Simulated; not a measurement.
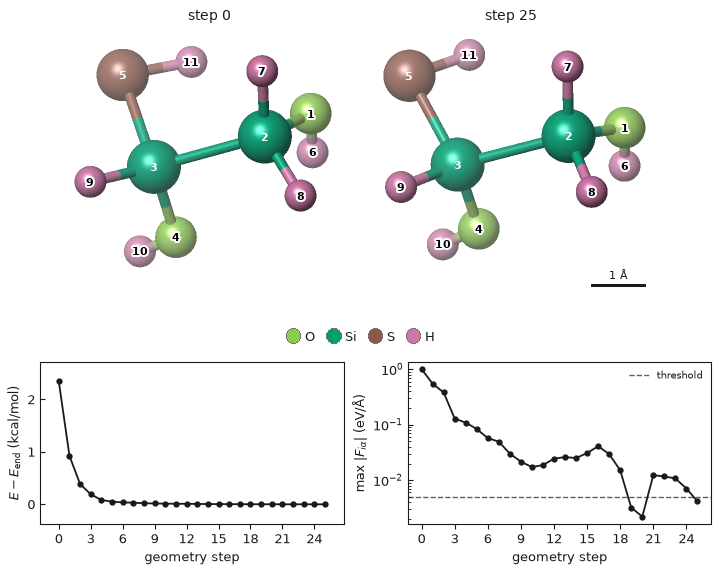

First and last geometry of a relaxation of Si2H6SO2, with the history of the run. The picture is a ball-and-stick view, seen at a tilt.

The start comes from PBE-D4/def2-SVP.

Method: RKS PBE0-D4/def2-TZVP. Settings: force threshold 0.005 eV/Å; at most 150 steps.

Did the run converge, and what did it change?

Answer. It converged. The energy falls by 2.34 kcal/mol in 25 geometry steps. Largest force component: 1 eV/Å at the start, 0.0042 eV/Å at the end. The forces were under the threshold at step 19 (counted from 0), but the run went on from there. H11 moves most after the best rigid fit: 0.47 Å. Largest moves by element: H 0.47 Å, O 0.38 Å, S 0.30 Å, Si 0.08 Å. Among the contacts that change: O1–Si2 1.702 → 1.655 Å, Si3–O4 1.694 → 1.656 Å, Si3–S5 2.166 → 2.140 Å, S5–H11 1.368 → 1.345 Å. Bond angles that change, for instance: Si2–Si3–S5 104.5° → 112.2°, O1–Si2–Si3 101.7° → 107.1°, Si2–Si3–H9 122.2° → 117.0°.

Time and hardware: the PBE0-D4/def2-TZVP relaxation behind this (11 atoms in its input) took 1.7 min (wall time) on 4 threads of Arm Neoverse V1. The command was `dft run in.yaml --threads 4 --pin off --events-out ev --progress --plain --max-ram 10444MiB`. The host was shared with other jobs. The program was a development build.
